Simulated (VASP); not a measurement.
**How uniaxial stress along [111] changes AlN (F-43m)**

How do the elastic response and the band edges of AlN follow uniaxial stress along [111]?

Calculated with VASP 6.6.1; LDA; plane waves and PAW (Al, N); cell typed or built by script, in the first sound run; inputs show where later runs differ.

## 1. Set-up

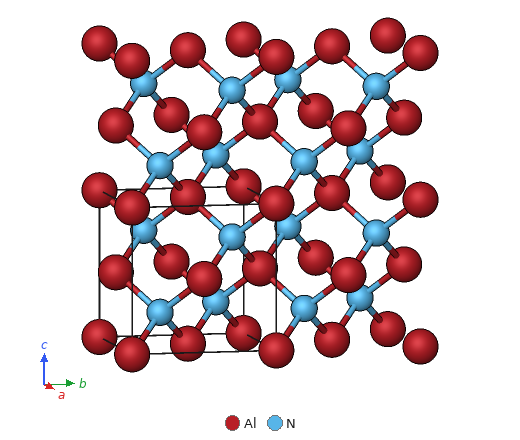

The cell as given, slightly off an axis (aluminium red, nitrogen blue). 1×2×2 cells are drawn. This picture shows the conventional cell, with its axes. Bonds to atoms that aren't drawn are left out. Some periodic images of atoms are drawn too.

Structure file:

```cif
data_structure
_symmetry_space_group_name_H-M 'P 1'
_symmetry_Int_Tables_number 1
_cell_length_a 3.0971
_cell_length_b 3.0971
_cell_length_c 3.0971
_cell_angle_alpha 60.000
_cell_angle_beta 60.000
_cell_angle_gamma 60.000
_cell_volume 21.01
loop_
_atom_site_label
_atom_site_type_symbol
_atom_site_fract_x
_atom_site_fract_y
_atom_site_fract_z
_atom_site_occupancy
Al1 Al 0.00000 0.00000 0.00000 1
N2 N 0.25000 0.25000 0.25000 1
```

## 2. Relax the crystal, LDA

The series starts from the cell that this level prefers, so that zero strain is near zero stress.

This step took 2 runs in a row; the last is shown.

Level: LDA; plane waves and PAW (Al, N); cell typed or built by script.

Input file INCAR:

```
SYSTEM = AlN
PREC = Accurate
ENCUT = 600
EDIFF = 1E-07
NELM = 120
ISMEAR = 0
SIGMA = 0.02
LREAL = .FALSE.
ALGO = Normal
GGA = CA
NBANDS = 10
LASPH = .TRUE.
LORBIT = 11
LWAVE = .FALSE.
LCHARG = .FALSE.
KPAR = 12
IBRION = 2
NSW = 40
ISIF = 3
EDIFFG = -0.005
POTIM = 0.4
```

Input file POSCAR:

```
AlN
1.0
    0.0000000000      2.1729629977      2.1729629977
    2.1729629977      0.0000000000      2.1729629977
    2.1729629977      2.1729629977      0.0000000000
Al N
1 1
Direct
    0.0000000000      0.0000000000      0.0000000000
    0.2500000000      0.2500000000      0.2500000000
```

Input file KPOINTS:

```
Automatic mesh
0
Gamma
12 12 12
0 0 0
```

Potentials, in the order of the species: Al and N (LDA family, release 64).

Run with:

```bash
mpirun -np 12 vasp_std
```

What it wrote:

```text
[banner, memory and clock lines left out]
running   12 mpi-ranks, on    1 nodes
[...]
|                                                                             |
|           W    W    AA    RRRRR   N    N  II  N    N   GGGG   !!!           |
|           W    W   A  A   R    R  NN   N  II  NN   N  G    G  !!!           |
|           W    W  A    A  R    R  N N  N  II  N N  N  G       !!!           |
|           W WW W  AAAAAA  RRRRR   N  N N  II  N  N N  G  GGG   !            |
|           WW  WW  A    A  R   R   N   NN  II  N   NN  G    G                |
|           W    W  A    A  R    R  N    N  II  N    N   GGGG   !!!           |
|                                                                             |
|     For optimal performance we recommend to set                             |
|       NCORE = 2 up to number-of-cores-per-socket                            |
|     NCORE specifies how many cores store one orbital (NPAR=cpu/NCORE).      |
|     This setting can greatly improve the performance of VASP for DFT.       |
[...]
|     Unfortunately you need to use the default for GW and RPA                |
|     calculations (for HF NCORE is supported but not extensively tested      |
|     yet).                                                                   |
|                                                                             |

 LDA part: xc-table for (Slater(with rela. corr.)+CA(PZ))
 , standard interpolation
 POSCAR, INCAR and KPOINTS ok, starting setup
[...]
entering main loop
       N       E                     dE             d eps       ncg     rms          rms(c)
DAV:   1     0.121295161561E+02    0.12130E+02   -0.44324E+03  1456   0.769E+02
DAV:   2    -0.180827623717E+02   -0.30212E+02   -0.29360E+02  1794   0.139E+02
DAV:   3    -0.189339140754E+02   -0.85115E+00   -0.85003E+00  1774   0.232E+01
DAV:   4    -0.189373993829E+02   -0.34853E-02   -0.34851E-02  1628   0.172E+00
[...]
DAV:  10    -0.163761952241E+02   -0.19680E-04   -0.63420E-05  1566   0.609E-02    0.412E-02
DAV:  11    -0.163761938756E+02    0.13486E-05   -0.13174E-06  1622   0.881E-03    0.811E-03
DAV:  12    -0.163761938750E+02    0.57179E-09   -0.33902E-08   886   0.159E-03
   1 F= -.16376194E+02 E0= -.16376194E+02  d E =-.163762E+02
[...]
reached required accuracy - stopping structural energy minimisation
```

Run time: 9 s. Hardware: 12 MPI ranks of AMD EPYC 7571, shared host; peak memory 1.5 GiB; 80 s of CPU time.

Lines that name or quote the potential files are left out of all logs, and their timing lines are given in words.

OUTCAR, selected parts (step 2):

```text
  Total        0.0012619      0.0012619      0.0012619      0.0000000      0.0000000      0.0000000
  in kB        0.0985223      0.0985223      0.0985223      0.0000000      0.0000000      0.0000000
  external PRESSURE =       0.0985223 kB  Pullay stress =       0.0000000 kB

 POSITION                                       TOTAL-FORCE (eV/Angst)
 -----------------------------------------------------------------------------------
      0.00000      0.00000      0.00000        -0.000000     -0.000000     -0.000000
      1.08648      1.08648      1.08648         0.000000      0.000000      0.000000
 -----------------------------------------------------------------------------------
    total drift:                               -0.000000     -0.000000     -0.000000

  FREE ENERGIE OF THE ION-ELECTRON SYSTEM (eV)
  ---------------------------------------------------
  free  energy   TOTEN  =       -16.3761938750 eV

  energy  without entropy=      -16.3761938750  energy(sigma->0) =      -16.37619387

 reached required accuracy - stopping structural energy minimisation

[... 3 further parts left out ...]
[key lines of the parts left out:]
E-fermi :   6.0464
```

Read from the output:

```
energy(sigma→0) of the program : -16.3762 eV
stress, compression positive   : 0.01 along [111], 0.01 across it (mean), GPa
volume                         : 20.520 Å³
ionic steps                    : 1
```

## 3. Strain across the axis, LDA

One member in full: the axis is strained by 1 %, and the two directions across it are strained alike until their mean stress is under 0.012 GPa or five steps are spent.

This step took 3 runs, each at a new trial strain with the atoms of the one before; the last is shown.

Level: LDA; plane waves and PAW (Al, N); cell typed or built by script.

INCAR, as its differences from that of step 2:

```diff
@@ -15,7 +15,7 @@
 LCHARG = .FALSE.
-KPAR = 12
-IBRION = 2
-NSW = 40
-ISIF = 3
-EDIFFG = -0.005
-POTIM = 0.4
+KPAR = 3
+IBRION = 1
+NSW = 25
+ISIF = 2
+EDIFFG = -0.004
+POTIM = 0.3
```

Input file POSCAR:

```
AlN
1.0
    0.0166449180      2.1863701690      2.1863701690
    2.1863701690      0.0166449180      2.1863701690
    2.1863701690      2.1863701690      0.0166449180
Al N
1 1
Direct
    0.0005187895      0.0005187895      0.0005187895
    0.2494812105      0.2494812105      0.2494812105
```

KPOINTS is that of step 2.

Run with:

```bash
mpirun -np 3 vasp_std
```

What it wrote:

```text
[banner, memory and clock lines left out]
running    3 mpi-ranks, on    1 nodes
[...]
LDA part: xc-table for (Slater(with rela. corr.)+CA(PZ))
 , standard interpolation
 POSCAR, INCAR and KPOINTS ok, starting setup
[...]
entering main loop
       N       E                     dE             d eps       ncg     rms          rms(c)
DAV:   1     0.117653095149E+02    0.11765E+02   -0.43300E+03  3860   0.761E+02
DAV:   2    -0.180260764635E+02   -0.29791E+02   -0.28688E+02  4650   0.140E+02
DAV:   3    -0.189157864746E+02   -0.88971E+00   -0.88837E+00  4440   0.234E+01
DAV:   4    -0.189196904940E+02   -0.39040E-02   -0.39038E-02  4294   0.186E+00
[...]
DAV:  10    -0.163736029347E+02   -0.20054E-04   -0.63190E-05  4122   0.610E-02    0.408E-02
DAV:  11    -0.163736015309E+02    0.14039E-05   -0.15281E-06  4276   0.962E-03    0.758E-03
DAV:  12    -0.163736015313E+02   -0.47442E-09   -0.69123E-08  2352   0.224E-03
   1 F= -.16373602E+02 E0= -.16373602E+02  d E =-.163736E+02
 BRION: g(F)=  0.258E-06 g(S)=  0.000E+00
 reached required accuracy - stopping structural energy minimisation
```

Run time: 53 s. Hardware: 3 MPI ranks; peak memory 0.43 GiB; 2.1 min of CPU time.

OUTCAR, selected parts (step 3):

```text
  Total       -0.1860079     -0.1860079     -0.1860079     -0.1864333     -0.1864333     -0.1864333
  in kB      -14.4221068    -14.4221068    -14.4221068    -14.4550931    -14.4550931    -14.4550931
  external PRESSURE =     -14.4221068 kB  Pullay stress =       0.0000000 kB

 POSITION                                       TOTAL-FORCE (eV/Angst)
 -----------------------------------------------------------------------------------
      0.00228      0.00228      0.00228         0.001218      0.001218      0.001218
      1.09507      1.09507      1.09507        -0.001218     -0.001218     -0.001218
 -----------------------------------------------------------------------------------
    total drift:                               -0.000033     -0.000033     -0.000033

  FREE ENERGIE OF THE ION-ELECTRON SYSTEM (eV)
  ---------------------------------------------------
  free  energy   TOTEN  =       -16.3736015313 eV

  energy  without entropy=      -16.3736015313  energy(sigma->0) =      -16.37360153

[... 1 part as in an earlier step ...]

[... 3 further parts left out ...]
[key lines of the parts left out:]
E-fermi :   5.9547
```

Numbers from this step:

* energy(sigma→0) of the program: -16.3736 eV
* stress, compression positive: -4.33 along [111], 0.00 across it (mean), GPa
* ionic steps: 1

## 4. Band edges, TB-mBJ with spin-orbit coupling

Short lines in KPOINTS_OPT sample the zone centre along and across the axis, for masses, and the other valleys.

Level: TB-mBJ, spin-orbit coupling; plane waves and PAW (Al, N); cell typed or built by script.

Input file INCAR:

```
SYSTEM = AlN
PREC = Accurate
ENCUT = 600
EDIFF = 1E-06
NELM = 150
ISMEAR = 0
SIGMA = 0.02
LREAL = .FALSE.
ALGO = Normal
METAGGA = MBJ
LASPH = .TRUE.
LNONCOLLINEAR = .TRUE.
MAGMOM = 0 0 0 0 0 0
NBANDS = 18
GGA_COMPAT = .FALSE.
LSORBIT = .TRUE.
LWAVE = .FALSE.
LCHARG = .FALSE.
KPAR = 3
```

POSCAR is that of step 3.

Input file KPOINTS:

```
Automatic mesh
0
Gamma
9 9 9
0 0 0
```

Input file KPOINTS_OPT:

```
Line mode
6
Line-mode
Reciprocal
  0.00000000   0.00000000   0.00000000
  0.02016662   0.02016662   0.02016662

  0.00000000   0.00000000   0.00000000
 -0.01220899   0.01220899  -0.00000000

  0.31000000   0.31000000   0.00000000
  0.50000000   0.50000000   0.00000000

  0.00000000   0.31000000   0.31000000
  0.00000000   0.50000000   0.50000000

  0.45000000   0.45000000   0.45000000
  0.50000000   0.50000000   0.50000000

  0.45000000   0.00000000   0.00000000
  0.50000000   0.00000000   0.00000000

  0.42500000   0.42500000   0.00000000
  0.42513246   0.44239858   0.01739858

  0.50000000   0.50000000   0.50000000
  0.48779101   0.51220899   0.50000000
```

Run with:

```bash
mpirun -np 3 vasp_ncl
```

What it wrote:

```text
[banner, memory and clock lines left out]
running    3 mpi-ranks, on    1 nodes
[...]
|                                                                             |
|               ----> ADVICE to this user running VASP <----                  |
|                                                                             |
|     You enforced a specific xc type in the INCAR file but a different       |
|     [... a line on the potential file left out ...]
|     I HOPE YOU KNOW WHAT YOU ARE DOING!                                     |
|                                                                             |

 LDA part: xc-table for (None), standard interpolation
 POSCAR, INCAR and KPOINTS ok, starting setup
[...]
entering main loop
       N       E                     dE             d eps       ncg     rms          rms(c)
DAV:   1     0.171713161598E+02    0.17171E+02   -0.39171E+03  6020   0.878E+02
DAV:   2    -0.206991513416E+02   -0.37870E+02   -0.34675E+02  7948   0.180E+02
DAV:   3    -0.224261058007E+02   -0.17270E+01   -0.17179E+01  6856   0.360E+01
DAV:   4    -0.224343779936E+02   -0.82722E-02   -0.82709E-02  6464   0.297E+00
[...]
DAV:  55    -0.167134657479E+02    0.13515E-05   -0.11943E-11  3016   0.355E-05    0.487E-06
DAV:  56    -0.167134671635E+02   -0.14156E-05   -0.69850E-12  3018   0.219E-05    0.214E-06
DAV:  57    -0.167134673627E+02   -0.19921E-06   -0.18778E-12  3014   0.147E-05
   1 F= -.16713467E+02 E0= -.16713467E+02  d E =-.685516E-24  mag=    -0.0000     0.0000     0.0000
 Start KPOINTS_OPT (optional k-point list driver)
k-point batch [1-48\48]
       N       E                     dE             ncg
DAV:   1     0.252734375910E+04   -0.91141E+04     1736
DAV:   2     0.686752421609E+03   -0.18406E+04     2388
DAV:   3     0.615270452996E+03   -0.71482E+02     1984
DAV:   4     0.614876067966E+03   -0.39439E+00     1888
DAV:   5     0.614871860439E+03   -0.42075E-02     1924
DAV:   6     0.614871790844E+03   -0.69595E-04     1942
DAV:   7     0.614871789506E+03   -0.13378E-05     1654
DAV:   8     0.614871789401E+03   -0.10507E-06     1072
```

The job ended after 30 min (3 MPI ranks; peak memory 1.2 GiB; 72 min of CPU time).

Parts of OUTCAR (step 4):

```text
  LATTYP: Found a trigonal (rhomboedric) cell.
 ALAT       =     3.0920391468
 COS(alpha) =     0.5075983277

 Subroutine GETGRP returns: Found  6 space group operations
 (whereof  6 operations were pure point group operations)

The static configuration has the point symmetry C_3v.

 Found    165 irreducible k-points:

   k-points           NKPTS =    165   k-points in BZ     NKDIM =    165   number of bands    NBANDS=     18

   dimension x,y,z NGX =    28 NGY =   28 NGZ =   28
   dimension x,y,z NGXF=    56 NGYF=   56 NGZF=   56

   ENCUT  =  600.0 eV  44.10 Ry    6.64 a.u.   6.18  6.18  6.18*2*pi/ulx,y,z

   NELECT =       8.0000    total number of electrons

 E-fermi :   6.2604

 k-point     1 :       0.0000    0.0000    0.0000
  band No.  band energies     occupation
    ...
      4       6.0237      1.00000
      5       6.1158      1.00000
      6       6.1158      1.00000
      7       6.1269      1.00000
      8       6.1269      1.00000
      9      11.4859      0.00000
     10      11.4859      0.00000
     11      19.6477      0.00000
     12      19.6477      0.00000
     13      19.9344      0.00000
    ...

 k-point     2 :       0.1111   -0.0000   -0.0000
  band No.  band energies     occupation
    ...
      4       5.2369      1.00000
      5       5.9723      1.00000
      6       5.9725      1.00000
      7       6.0541      1.00000
      8       6.0541      1.00000
      9      12.2143      0.00000
     10      12.2146      0.00000
     11      19.4662      0.00000
     12      19.4688      0.00000
     13      19.8929      0.00000
    ...

  Total       21.0401798     21.0401798     21.0401798     -0.1939645     -0.1939645     -0.1939645
  in kB     1631.3488567   1631.3488567   1631.3488567    -15.0390242    -15.0390242    -15.0390242
  external PRESSURE =    1631.3488567 kB  Pullay stress =       0.0000000 kB

 POSITION                                       TOTAL-FORCE (eV/Angst)
 -----------------------------------------------------------------------------------
      0.00228      0.00228      0.00228        -0.048036     -0.048036     -0.048036
      1.09507      1.09507      1.09507         0.048036      0.048036      0.048036
 -----------------------------------------------------------------------------------
    total drift:                               -0.128805     -0.128805     -0.128805

  FREE ENERGIE OF THE ION-ELECTRON SYSTEM (eV)
  ---------------------------------------------------
  free  energy   TOTEN  =       -16.7134673627 eV

  energy  without entropy=      -16.7134673627  energy(sigma->0) =      -16.71346736

 Spin-Orbit-Coupling matrix elements
 Ion:    1  E_soc:     -0.0000878
 Ion:    2  E_soc:     -0.0000476

[... 1 part as in an earlier step ...]

[... 7 further parts left out ...]
```

## 5. Band edges, r2SCAN with spin-orbit coupling

Short lines in KPOINTS_OPT sample the zone centre along and across the axis, for masses, and the other valleys.

Level: r2SCAN, spin-orbit coupling; plane waves and PAW (Al, N); cell typed or built by script.

INCAR, as its differences from that of step 4:

```diff
@@ -4,3 +4,3 @@
 EDIFF = 1E-06
-NELM = 150
+NELM = 100
 ISMEAR = 0
@@ -9,3 +9,3 @@
 ALGO = Normal
-METAGGA = MBJ
+METAGGA = R2SCAN
 LASPH = .TRUE.
```

POSCAR is that of step 4.

KPOINTS is that of step 4.

KPOINTS_OPT is that of step 4.

Run with:

```bash
mpirun -np 3 vasp_ncl
```

What it wrote:

```text
[banner, memory and clock lines left out]
running    3 mpi-ranks, on    1 nodes
[...]
[... a notice as in an earlier step ...]

 LDA part: xc-table for (None), standard interpolation
 POSCAR, INCAR and KPOINTS ok, starting setup
[...]
entering main loop
       N       E                     dE             d eps       ncg     rms          rms(c)
DAV:   1    -0.224930298894E+02   -0.22493E+02   -0.39970E+03  6012   0.903E+02
DAV:   2    -0.606875757997E+02   -0.38195E+02   -0.34921E+02  7874   0.184E+02
DAV:   3    -0.624423612928E+02   -0.17548E+01   -0.17451E+01  7092   0.367E+01
DAV:   4    -0.624526857984E+02   -0.10325E-01   -0.10323E-01  6538   0.337E+00
[...]
DAV:  12    -0.580144731618E+02    0.16547E-05   -0.28544E-06  6054   0.168E-02    0.995E-03
DAV:  13    -0.580144754643E+02   -0.23025E-05   -0.11009E-06  5970   0.129E-02    0.775E-04
DAV:  14    -0.580144755089E+02   -0.44606E-07   -0.50673E-08  3064   0.212E-03
   1 F= -.58014476E+02 E0= -.58014476E+02  d E =-.180901E-20  mag=    -0.0000    -0.0000     0.0000
 Start KPOINTS_OPT (optional k-point list driver)
k-point batch [1-48\48]
       N       E                     dE             ncg
DAV:   1     0.237212084948E+04   -0.92693E+04     1736
DAV:   2     0.529902744020E+03   -0.18422E+04     2390
DAV:   3     0.452640688537E+03   -0.77262E+02     2010
DAV:   4     0.452161963293E+03   -0.47873E+00     1946
DAV:   5     0.452156108678E+03   -0.58546E-02     1948
DAV:   6     0.452155996668E+03   -0.11201E-03     1950
DAV:   7     0.452155994131E+03   -0.25371E-05     1754
DAV:   8     0.452155993971E+03   -0.15971E-06     1114
```

Run time: 27 min. Hardware: 3 MPI ranks; peak memory 1.1 GiB.

From OUTCAR (step 5):

```text
  Total        0.1297190      0.1297190      0.1297190     -0.1981798     -0.1981798     -0.1981798
  in kB       10.0577544     10.0577544     10.0577544    -15.3658550    -15.3658550    -15.3658550
  external PRESSURE =      10.0577544 kB  Pullay stress =       0.0000000 kB

 POSITION                                       TOTAL-FORCE (eV/Angst)
 -----------------------------------------------------------------------------------
      0.00228      0.00228      0.00228        -0.002128     -0.002128     -0.002128
      1.09507      1.09507      1.09507         0.002128      0.002128      0.002128
 -----------------------------------------------------------------------------------
    total drift:                                0.000144      0.000144      0.000144

  FREE ENERGIE OF THE ION-ELECTRON SYSTEM (eV)
  ---------------------------------------------------
  free  energy   TOTEN  =       -58.0144755089 eV

  energy  without entropy=      -58.0144755089  energy(sigma->0) =      -58.01447551

[... 2 parts as in an earlier step ...]

[... 1 further part left out ...]
[key lines of the parts left out:]
E-fermi :   5.9369
```

Read from the output:

```
energy(sigma→0) of the program : -58.0145 eV
stress, compression positive   : -2.07 along [111], 2.54 across it (mean), GPa
```

The run ends at a pressure of 1.01 GPa, with forces up to 0.0037 eV/Å.

[end of part 1 of 2]

[Lines on the potential files, build, host, timing and source positions are cut from VASP's logs without a mark.]

[Logs are printed without paths, hosts, clocks, repeated set-up lines and the standing remarks that a program may print on its own settings, such as how far it seeks lower states.]

[Hosts, paths, dates, database ids (printed as entryN), source tags and the programs' standing remarks are cut or masked in the printed files.]

[In band tables of VASP the shares of atoms and orbitals are scaled to a sum of 1 inside the atoms' spheres.]
